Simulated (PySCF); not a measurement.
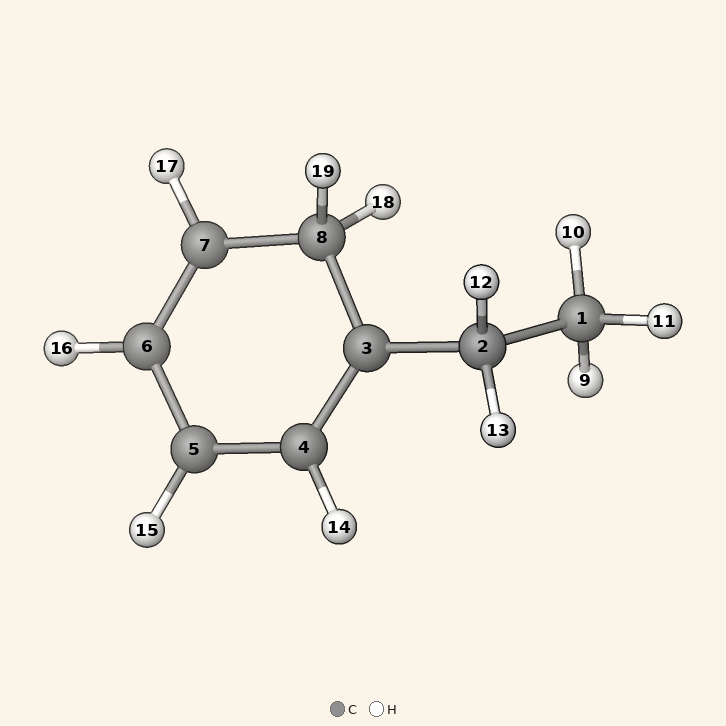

The atoms are numbered. Charge 0, doublet. The computed structure is the end point of a PBE0-D3(BJ)/def2-SVP optimisation. No frequency run is at hand to confirm it as a minimum.

> What is the geometry at C6?

C6 has 3 neighbours (C5 at 1.42, C7 at 1.37, H16 at 1.09 Å); the arrangement is trigonal planar.

> Describe the coordination of atom 7.

C7 has 3 neighbours (C6 at 1.37, C8 at 1.49, H17 at 1.09 Å); the arrangement is trigonal planar.

> What is the geometry at C2?

C2 has 4 neighbours (C1 at 1.53, C3 at 1.50, H12 at 1.11, H13 at 1.10 Å); the arrangement is tetrahedral.

> What is the geometry at C5?

C5 has 3 neighbours (C4 at 1.42, C6 at 1.42, H15 at 1.09 Å); the arrangement is trigonal planar.

> What is the dihedral angle C2–C3–C4–C5?

180° in size, that is anti.

Timing: the PBE0-D3(BJ)/def2-SVP geometry optimisation behind this (19 atoms in its input) needed 2.5 min on one thread (processor not recorded).
